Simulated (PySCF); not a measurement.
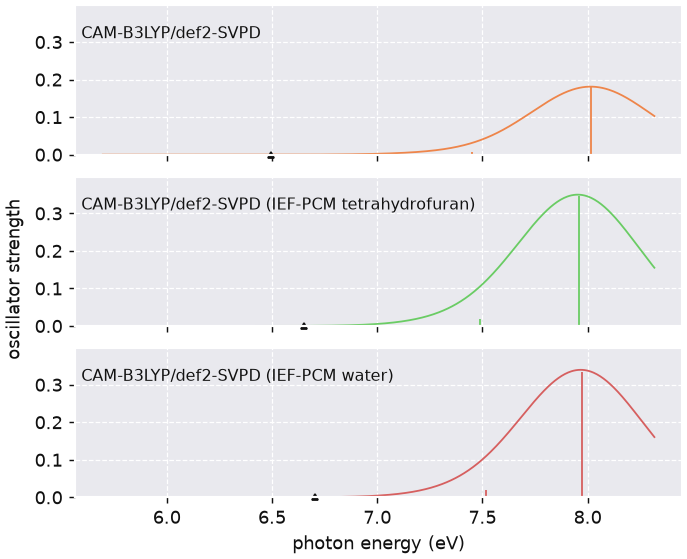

Vertical TDDFT spectra of Al₂H₄Cl₂, SMILES [AlH2-]1[Cl+][AlH2-][Cl+]1, singlet at one geometry and several levels (PySCF 2.14.0, at a PBE0-D3(BJ)/def2-SVP geometry (no frequency check)); sticks with Gaussians of 1/e half-width 0.40 eV, the triangle marks S1, which has the same leading orbital pair at all these levels. Only the lowest states were computed, so the high end is incomplete.

**Order the levels by their S1 energy.**

From lowest to highest: CAM-B3LYP/def2-SVPD 6.50 eV, CAM-B3LYP/def2-SVPD (IEF-PCM tetrahydrofuran) 6.65 eV, CAM-B3LYP/def2-SVPD (IEF-PCM water) 6.70 eV; a spread of 0.21 eV.

Caveats, for all or some of the runs: core orbitals are frozen in the response.

Time and hardware: 3 timed runs behind this (TDDFT CAM-B3LYP/def2-SVPD; inputs of 8 atoms) took 11 to 12 s of wall time each, on one thread (processor not recorded).
